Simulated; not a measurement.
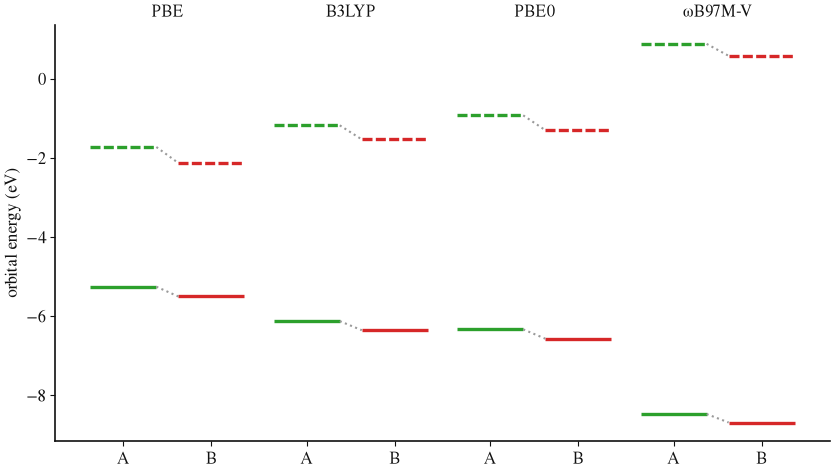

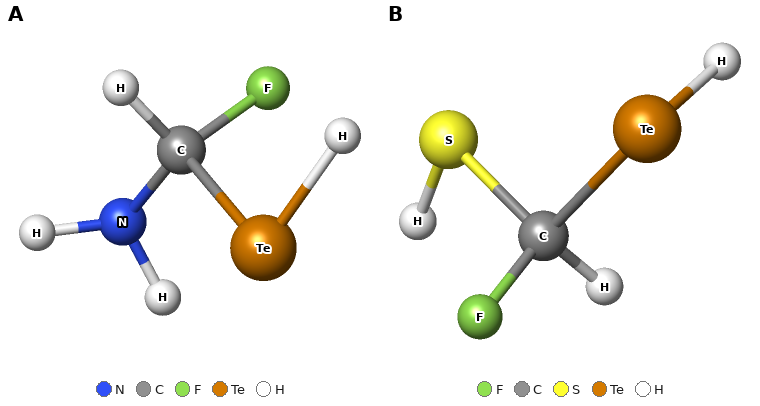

One change: A, CH₄FNTe (SMILES N[C@H](F)[TeH]), becomes B, CH₃FSTe (SMILES F[C@@H](S)[TeH]). NH₂ on C is replaced by SH. HOMO (solid) and LUMO (dashed) computed in def2-TZVPP at PBE0-D4/def2-TZVP geometries, both minima by their frequencies, gas phase. Empty levels above zero depend strongly on the basis.

> What does the change do to HOMO and LUMO?

PBE: the HOMO falls by 0.25 eV, the LUMO falls by 0.40 eV, and the separation goes from 3.53 to 3.37 eV. B3LYP: the HOMO falls by 0.23 eV, the LUMO falls by 0.36 eV, and the separation goes from 4.95 to 4.82 eV. PBE0: the HOMO falls by 0.23 eV, the LUMO falls by 0.37 eV, and the separation goes from 5.41 to 5.27 eV. ωB97M-V: the HOMO falls by 0.21 eV, the LUMO falls by 0.30 eV, and the separation goes from 9.35 to 9.26 eV.

> Do the functionals agree on the effect?

They agree on the direction for both levels; the HOMO shift lies between −0.25 and −0.21 eV and the LUMO shift between −0.40 and −0.30 eV, while the separations themselves differ by up to 5.9 eV between functionals.

Note: core potentials past krypton; spin-orbit coupling is left out, and with Te it can shift these values.
